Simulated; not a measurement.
# Simulated STM of V(100)-c(2x2)-Se, hollow site, part 2 of 3

What would an STM show on V(100)-c(2x2)-Se, hollow site at several biases?

Plane-wave DFT, PBE-D3(BJ), built-in PAW (the session's first sound run).

So far. Step 2 (Relaxation): The work function of the upper face is 4.23 eV.

## 3. Images and spectra

This step: plane-wave DFT, PBE-D3(BJ), built-in PAW; Tersoff-Hamann images.

In the Tersoff-Hamann model the current follows the density of the states between the Fermi level and the bias, at the tip's place. That density is a faint tail, so the mesh is dense, empty bands are added and converged tightly, and narrow windows give the spectrum.

input.yaml

```yaml
crystal:
  lattice:
    - [4.2709249584, 0.0, 0.0]
    - [0.0, 4.2709249584, 0.0]
    - [0.0, 0.0, 24.8262855315]
  atoms:
    - { symbol: V, position: [0.0, 0.0, 0.3423790478] }
    - { symbol: V, position: [0.5, 0.5, 0.3423790478] }
    - { symbol: V, position: [0.0, 0.5, 0.4032016786] }
    - { symbol: V, position: [0.5, 0.0, 0.4032016786] }
    - { symbol: V, position: [0.0, 0.0, 0.461089544] }
    - { symbol: V, position: [0.5, 0.5, 0.461089544] }
    - { symbol: V, position: [0.0, 0.5, 0.5212750456] }
    - { symbol: V, position: [0.5, 0.0, 0.519170405] }
    - { symbol: V, position: [0.0, 0.0, 0.5744038173] }
    - { symbol: V, position: [0.5, 0.5, 0.5744038173] }
    - { symbol: Se, position: [0.5, 0.0, 0.6272754476] }
kpoints:
  mp_grid: { grid: [14, 14, 1] }
hamiltonian:
  xc: pbe
  dispersion: d3bj
scf:
  occupations: { method: fermi_dirac, width: 0.05 }
  convergence: { dr2_threshold: 1.0e-09 }
  n_extra_bands: 23
efield:
  axis: 3
  dipole_correction: true
  ramp_position: 0.97
  ramp_width: 0.06
output:
  band_densities:
    - { e_range: [-0.1, 0] }
    - { e_range: [-0.5, 0] }
    - { e_range: [-1.0, 0] }
    - { e_range: [0, 0.1] }
    - { e_range: [0, 0.5] }
    - { e_range: [0, 1.0] }
    - { e_range: [-2.0, -1.8] }
    - { e_range: [-1.8, -1.6] }
    - { e_range: [-1.6, -1.4] }
    - { e_range: [-1.4, -1.2] }
    - { e_range: [-1.2, -1.0] }
    - { e_range: [-1.0, -0.8] }
    - { e_range: [-0.8, -0.6] }
    - { e_range: [-0.6, -0.4] }
    - { e_range: [-0.4, -0.2] }
    - { e_range: [-0.2, 0.0] }
    - { e_range: [0.0, 0.2] }
    - { e_range: [0.2, 0.4] }
    - { e_range: [0.4, 0.6] }
    - { e_range: [0.6, 0.8] }
    - { e_range: [0.8, 1.0] }
    - { e_range: [1.0, 1.2] }
    - { e_range: [1.2, 1.4] }
    - { e_range: [1.4, 1.6] }
    - { e_range: [1.6, 1.8] }
    - { e_range: [1.8, 2.0] }
  band_residual_tolerance: 0.0001
  dos: { projected: true, e_range: [-5, 4] }
  write_potential: true
  write_density: true
  volumetric_format: npy
```

On the command line:

```sh
> dft run input.yaml --threads 4 --pin off --max-ram 6144MiB --backend cpu --events-out ev --progress --plain --runs-dir out
```

Numbers of over 12 decimals in the logs are rounded to 6 here.

The log of the run:

```text
[...]
Crystal: 11 atoms, lattice volume = 452.851 Å³
Basis set: ecut = 420 eV, 8827 PW (Γ)
Bands: 96, of which v1, the nominal top of the filled ones, is band 73 counted from 1 (72 counted from 0)
Symmetry: 8 space group operations
[...]
k-points: 36 of 196
[...]
SCF iter   1: F=—  HF=-34596.446106 eV  |F-HF|=—  |Δ(HF+E_count)|=         —  Δρ=1.89e-2  dr2=1.09e1  ethr=1.77e-3  p=-0.026 e·Å  D=-1.03e-2 V/Å  ΔV_dip=0.25 eV  dr2_dipole=2.67e0  V_vac-E_F(+/−)=4.12/3.86 eV  ⟨swp⟩=8.4  Hψ=14531  notcnv=0  defer=44
[...]
SCF iter  13: F=-34596.283777 eV  HF=-34596.283777 eV  |F-HF|=7.28e-12  |Δ(HF+E_count)|=  6.98e-10  Δρ=1.26e-7  dr2=9.40e-11  ethr=1.00e-12  p=-0.036 e·Å  D=-1.43e-2 V/Å  ΔV_dip=0.36 eV  dr2_dipole=7.80e-12  V_vac-E_F(+/−)=4.23/3.87 eV  ⟨swp⟩=15.2  Hψ=11907  notcnv=0
SCF 1 converged in 13 iterations: F = -34596.283777 eV  dr2 = 9.40e-11
[...]
NSCF: frozen V_eff on 30 k-points
efield: sawtooth ramp at fractional position 0.9700 (kept from the solve that this one continues, or follows in the run), width 0.0600; the density the first Hamiltonian is built on has a dipole p = -0.036 e·Å; the dipole correction subtracts the counter field D = -1.43e-2 V/Å, which shifts the + side's vacuum level by +0.36 eV against the − side's; the planar-averaged density in the ramp window peaks in size at 1.8e-6 e/Å³
[...]
SCF converged after 13 iterations
Free energy (F): -34596.283777 eV
[...]
Internal energy: -34596.174778 eV  (E = F + TS)
E sigma→0 (E₀):  -34596.229278 eV
Entropy (-TS):   -0.108999 eV (-9.909 meV/atom)
Fermi energy:    2.919960 eV
Dipole field:    D = -0.014349 V/Å  (p = -0.035911 e·Å, saw-weighted, corrected)
Work function:   Φ+ = 4.2287 eV   Φ− = 3.8725 eV
[...]
--- Band table (eV; the first three rows and the last of 36) ---
  k-point 0: bands = [... 69 lower, 2.9205, 3.0762, 3.1729, 3.1729, 3.2751, 3.2751, 3.5692, 3.5692, ... 19 higher]
  k-point 1: bands = [... 69 lower, 2.8976, 3.0090, 3.1651, 3.1916, 3.2276, 3.2447, 3.4314, 3.4420, ... 19 higher]
  k-point 2: bands = [... 69 lower, 2.7938, 2.8644, 3.0511, 3.0739, 3.1835, 3.2880, 3.3571, 3.3782, ... 19 higher]
  k-point 35: bands = [... 69 lower, 2.5454, 2.5962, 2.5962, 2.9281, 2.9281, 3.1313, 3.3188, 3.5271, ... 19 higher]
--- Band densities, each state counted as filled ---
  window                                       electrons  max residual (eV)  cut levels
  e_range: [-0.1, 0]                            1.255102             4.0e-6           0
  e_range: [-0.5, 0]                            7.602041             4.0e-6           0
  e_range: [-1, 0]                             17.122449             4.0e-6           0
  e_range: [0, 0.1]                             1.285714             1.5e-5           0
  e_range: [0, 0.5]                             8.520408             2.4e-5           0
  e_range: [0, 1]                              14.683673             4.8e-5           0
  e_range: [-2, -1.8]                           2.010204             3.0e-6           0
  e_range: [-1.8, -1.6]                         1.632653             2.6e-6           0
  e_range: [-1.6, -1.4]                         4.357143             2.9e-6           0
  e_range: [-1.4, -1.2]                         2.938776             2.9e-6           0
  e_range: [-1.2, -1]                           4.357143             2.9e-6           0
  e_range: [-1, -0.8]                           4.897959             3.0e-6           0
  e_range: [-0.8, -0.6]                         2.918367             2.9e-6           0
  e_range: [-0.6, -0.4]                         3.326531             2.8e-6           0
  e_range: [-0.4, -0.2]                         3.785714             3.0e-6           0
  e_range: [-0.2, 0]                            2.193878             4.0e-6           0
  e_range: [0, 0.2]                             2.704082             2.0e-5           0
  e_range: [0.2, 0.4]                           3.693878             2.4e-5           0
  e_range: [0.4, 0.6]                           3.081633             4.7e-5           0
  e_range: [0.6, 0.8]                           2.530612             4.7e-5           0
  e_range: [0.8, 1]                             2.673469             4.8e-5           0
  e_range: [1, 1.2]                             2.275510             4.3e-5           0
  e_range: [1.2, 1.4]                           3.091837             3.4e-5           0
  e_range: [1.4, 1.6]                           3.091837             3.4e-5           0
  e_range: [1.6, 1.8]                           2.806122             3.5e-5           0
  e_range: [1.8, 2]                             2.734694             8.8e-6           0
```

Wall time 2.3 min (4 threads of Arm Neoverse V1, shared host); peak memory 2.2 GiB; 9 min of CPU time.

The column dr2 measures how far the density is from self-consistency, as an energy; F and HF (Harris–Foulkes) agree once it is small.

Numbers from this step:

```yaml
energy_at_zero_smearing: -34596.2293 eV
work_function_upper_face: 4.229 eV
work_function_lower_face: 3.872 eV
dipole_along_the_normal: -0.03591 e·Å
decay_constant_at_minus_0p1_v: 1.284 Å⁻¹
decay_constant_at_minus_0p5_v: 1.315 Å⁻¹
decay_constant_at_minus_1_v: 1.350 Å⁻¹
decay_constant_at_plus_0p1_v: 1.290 Å⁻¹
decay_constant_at_plus_0p5_v: 1.193 Å⁻¹
decay_constant_at_plus_1_v: 1.115 Å⁻¹
step_between_the_vacuum_levels: 0.3562 eV
```

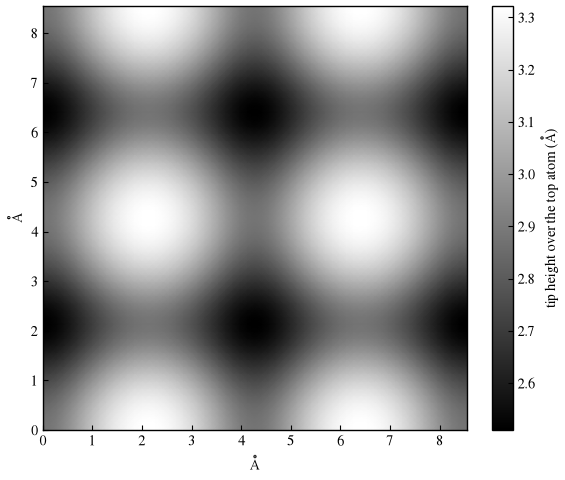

Tip height over the top atom over a1 and a2. Constant current at the density 1.491e-05 e/Å^3, sample bias +0.5 V. The cell is repeated, with its origin at the lower left corner.

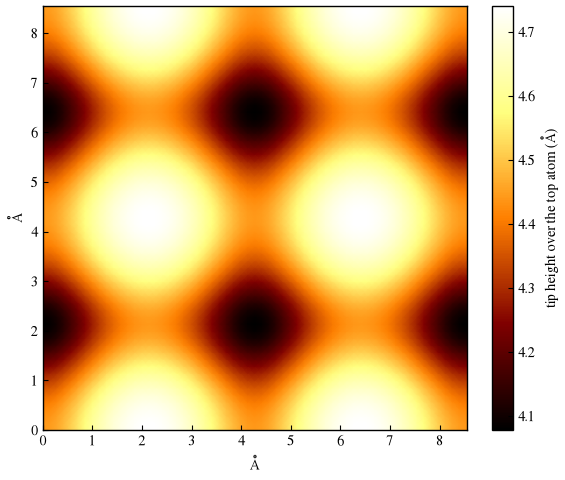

Tip height over the top atom over a1 and a2. Constant current at the density 3.098e-06 e/Å^3, sample bias +1 V. The cell is repeated, with its origin at the lower left corner.

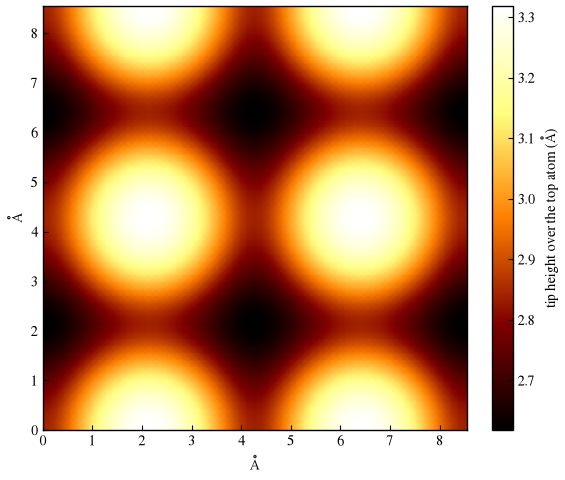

Tip height over the top atom over a1 and a2. Constant current at the density 1.066e-05 e/Å^3, sample bias -0.5 V. The cell is repeated, with its origin at the lower left corner.

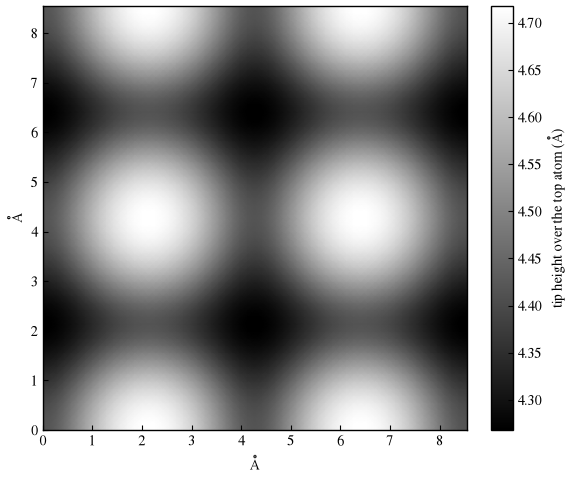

Tip height over the top atom over a1 and a2. Constant current at the density 4.050e-07 e/Å^3, sample bias -1 V. The cell is repeated, with its origin at the lower left corner.

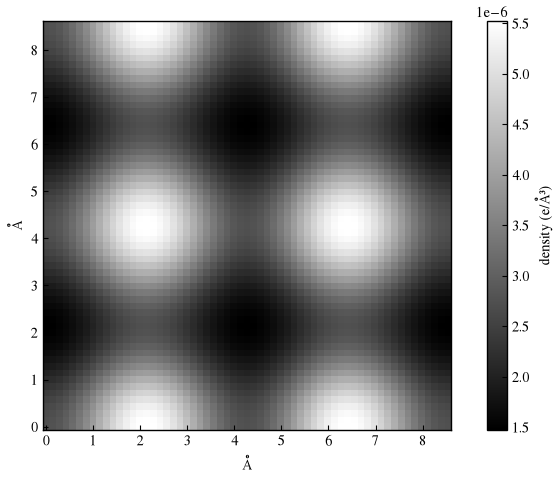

Density over a1 and a2. Constant height 4.5 Å over the top atom, sample bias +1 V. The cell is repeated, with its origin at the lower left corner.

Local density of states 4 A over the top atom against energy, zero at the Fermi level; values in e/(Å³ eV):

| energy (eV) | mean over the cell | over Se (atom 11) | over V (atom 9) |
| --- | --- | --- | --- |
| -1.90 | 5.3e-7 | 8.0e-7 | 4.8e-7 |
| -1.70 | 3.6e-7 | 7.3e-7 | 2.5e-7 |
| -1.50 | 2.0e-6 | 1.8e-6 | 2.4e-6 |
| -1.30 | 8.7e-7 | 1.3e-6 | 7.2e-7 |
| -1.10 | 1.5e-6 | 1.5e-6 | 1.6e-6 |
| -0.90 | 2.0e-6 | 4.0e-6 | 1.5e-6 |
| -0.70 | 1.3e-6 | 3.0e-6 | 8.7e-7 |
| -0.50 | 1.4e-6 | 3.2e-6 | 8.9e-7 |
| -0.30 | 2.0e-6 | 3.9e-6 | 1.6e-6 |
| -0.10 | 1.1e-6 | 2.0e-6 | 1.0e-6 |
| -0.05 | 1.5e-6 | 2.9e-6 | 1.4e-6 |
| 0.05 | 1.8e-6 | 1.9e-6 | 2.2e-6 |
| 0.10 | 1.5e-6 | 1.8e-6 | 1.7e-6 |
| 0.30 | 2.0e-6 | 4.6e-6 | 1.6e-6 |
| 0.50 | 6.2e-6 | 1.4e-5 | 4.8e-6 |
| 0.70 | 9.0e-6 | 2.2e-5 | 6.8e-6 |
| 0.90 | 2.8e-5 | 5.4e-5 | 2.4e-5 |
| 1.10 | 3.1e-5 | 6.2e-5 | 2.6e-5 |
| 1.30 | 2.4e-5 | 4.5e-5 | 2.1e-5 |
| 1.50 | 1.1e-5 | 2.1e-5 | 9.1e-6 |
| 1.70 | 1.3e-5 | 2.5e-5 | 1.2e-5 |
| 1.90 | 1.4e-5 | 2.2e-5 | 1.3e-5 |

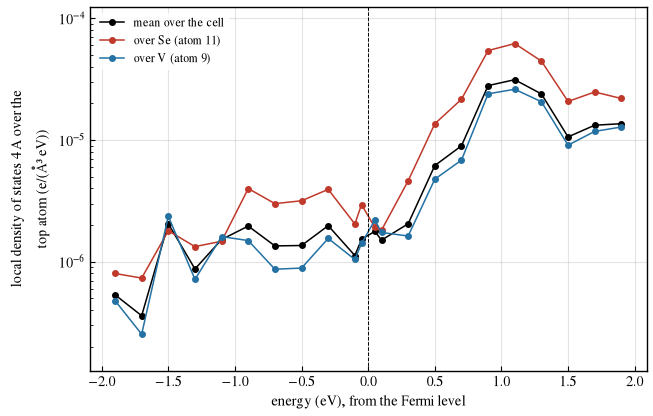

Local density of states 4 A over the top atom against energy.

States from -1 to 0 eV. Planar mean of the window's density against height over the top atom:

| height over the top atom (Å) | planar mean of the window's density (e/Å³) |
| --- | --- |
| 1.50 | 0.00131 |
| 1.75 | 6.8e-4 |
| 2.00 | 3.5e-4 |
| 2.25 | 1.8e-4 |
| 2.50 | 9.2e-5 |
| 2.75 | 4.7e-5 |
| 3.00 | 2.4e-5 |
| 3.25 | 1.2e-5 |
| 3.50 | 6.0e-6 |
| 3.75 | 3.1e-6 |
| 4.00 | 1.6e-6 |
| 4.25 | 7.9e-7 |
| 4.50 | 4.1e-7 |
| 4.75 | 2.1e-7 |
| 5.00 | 1.1e-7 |
| 5.25 | 5.6e-8 |
| 5.50 | 2.9e-8 |
| 5.75 | 1.5e-8 |
| 6.00 | 8.2e-9 |
| 6.25 | 4.4e-9 |
| 6.50 | 2.4e-9 |
| 6.75 | 1.4e-9 |
| 7.00 | 8.6e-10 |
| 7.25 | 6.3e-10 |

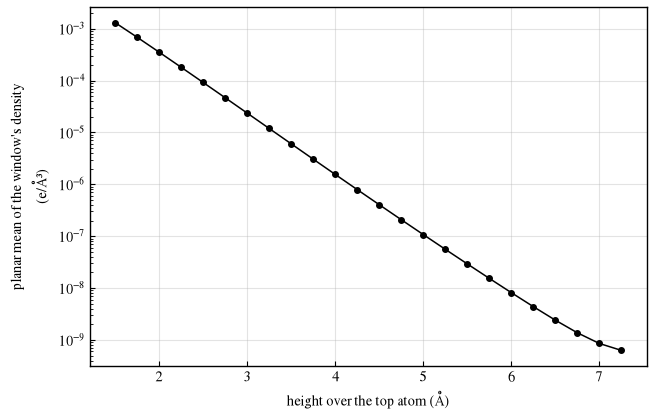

Planar mean of the window's density, plotted against height over the top atom.

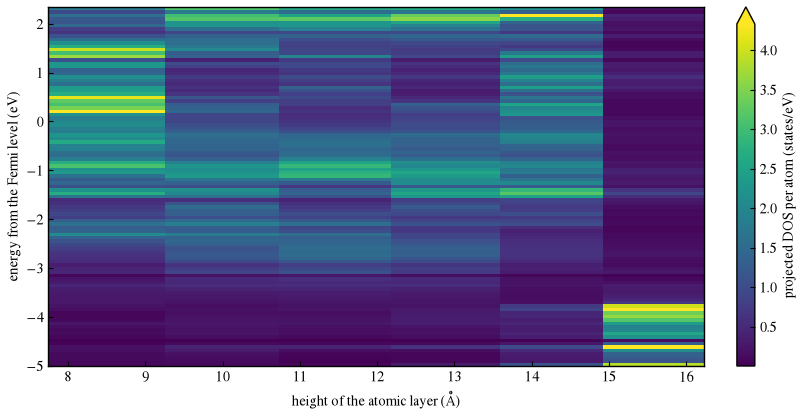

Projected DOS per atom over height of the atomic layer and energy from the Fermi level. Layers: V2 V2 V2 V2 V2 Se from below.

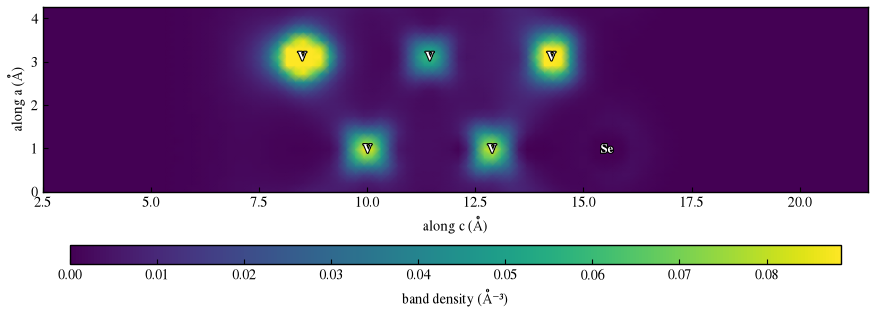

Band density in the ca plane at fractional y = 0.000, with atoms of V and Se within 0.2 Å of it. The map starts off the cell's origin, so that atoms lie inside it. The far vacuum is left out of the map.

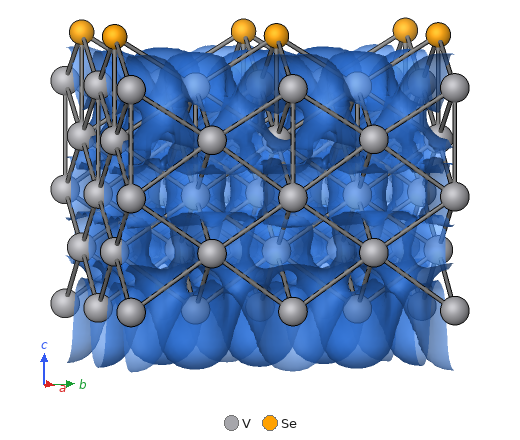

Surface of band density = 0.005 Å⁻³, which holds about 70 % of the integral of its size. 2×2×1 cells are drawn.

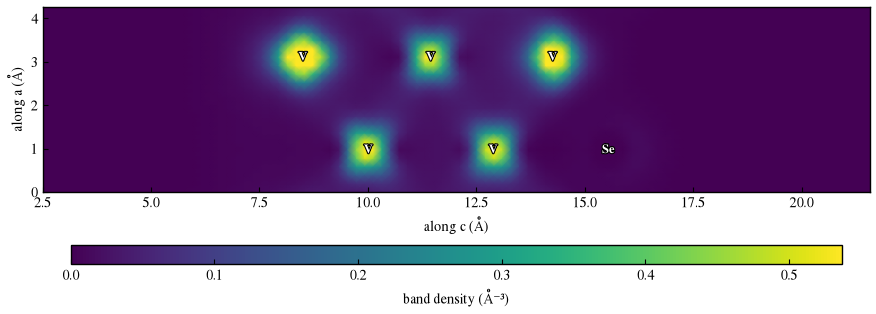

Band density in the ca plane at fractional y = 0.000, with atoms of V and Se within 0.2 Å of it. The map starts off the cell's origin, so that atoms lie inside it. The far vacuum is left out of the map.

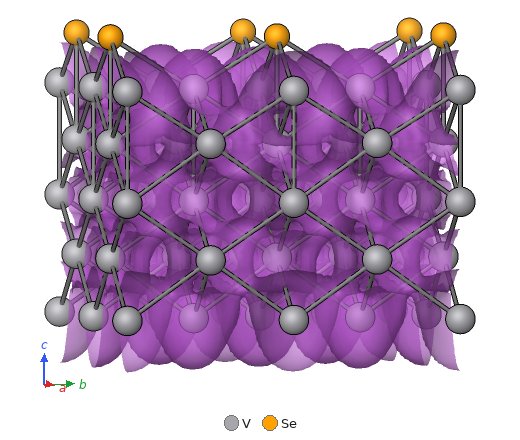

Surface of band density = 0.034 Å⁻³, which holds about 70 % of the integral of its size. 2×2×1 cells are drawn.

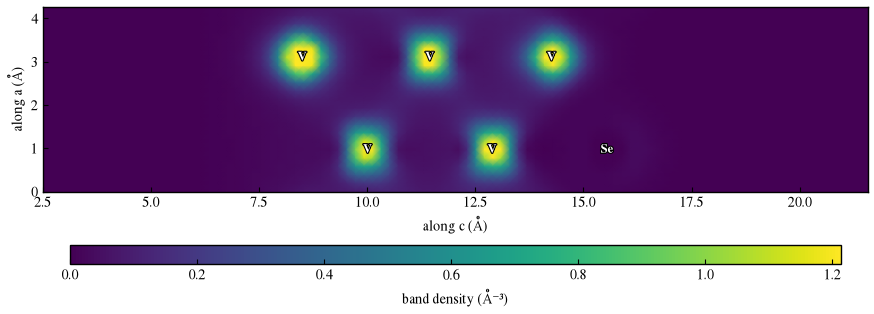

Band density in the ca plane at fractional y = 0.000, with atoms of V and Se within 0.2 Å of it. The map starts off the cell's origin, so that atoms lie inside it. The far vacuum is left out of the map.

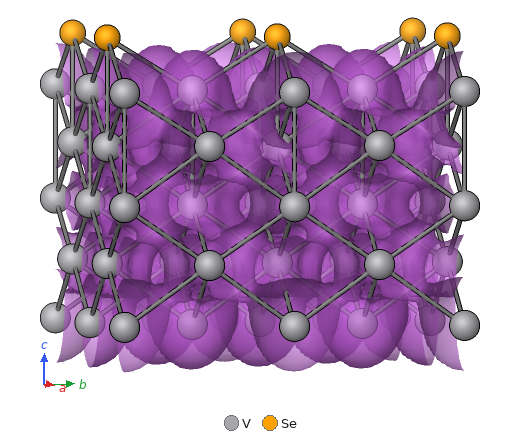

Surface of band density = 0.078 Å⁻³, which holds about 70 % of the integral of its size. 2×2×1 cells are drawn.

By hand: a state at energy E under a flat barrier decays with κ = 0.512 √(barrier in eV) Å⁻¹. For the window at +0.1 V the mean barrier is 4.23 − (+0.05) = 4.18 eV, so κ = 1.05 Å⁻¹ for states at the zone centre; the fit gives 1.29 Å⁻¹. It is larger, as for states with momentum along the surface, which decay faster.

Over the biases and setpoints the corrugation runs from 0.37 to 1.3 Å.

(Part 2 of 3 ends here.)

[Logs are printed without paths, hosts, clocks, repeated set-up lines and the standing remarks that a program may print on its own settings, such as how far it seeks lower states.]

[Hosts, paths, dates, database ids (printed as entryN), source tags and the programs' standing remarks are cut or masked in the printed files.]
